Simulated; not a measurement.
Co (P6_3/mmc, No. 194): the geometry given to an electronic-structure calculation, possibly off equilibrium; the starting structure was generated, so it need not be a known form of this composition.

```
Co
1.0
     2.41446    0.00000    0.00000
    -1.20723    2.09098    0.00000
     0.00000    0.00000    7.85943
Co
4
Cartesian
  0.0000 0.0000 0.0000
  0.0000 0.0000 3.9297
  0.0000 1.3940 1.9649
  1.2072 0.6970 5.8946
```

What will a HAADF-like image along [100] show? Simulation: incoherent imaging, intensity Z^1.7 per atom, probe width 1.04 Å, thin sample. The probe carries 25 % of its weight in a tail 2.5 times as wide. Shot noise and the speckle of an amorphous layer were added.

Answer. The columns repeat on a rectangular net of 2.09 × 7.86 Å (plane group p2mg). All columns are alike (Co). The shortest distance between visible columns is 2.08 Å in projection. Along the beam the structure repeats every 2.41 Å (by the cell; the image doesn't show it).

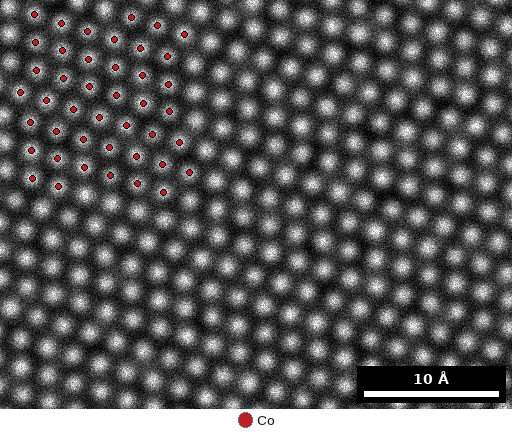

The simulated image, with the columns of the model marked in one corner.

Time and hardware: the run behind this (4 atoms in its input) took 5.7 s of wall time on 2 threads of Intel Xeon Platinum 8375C (Ice Lake). Command: `dft run input.yaml --threads 2 --pin off --max-ram 5120MiB --backend cpu --events-out ev --progress --plain --runs-dir out`. The host was shared, so the time is rough. The program was a development build.
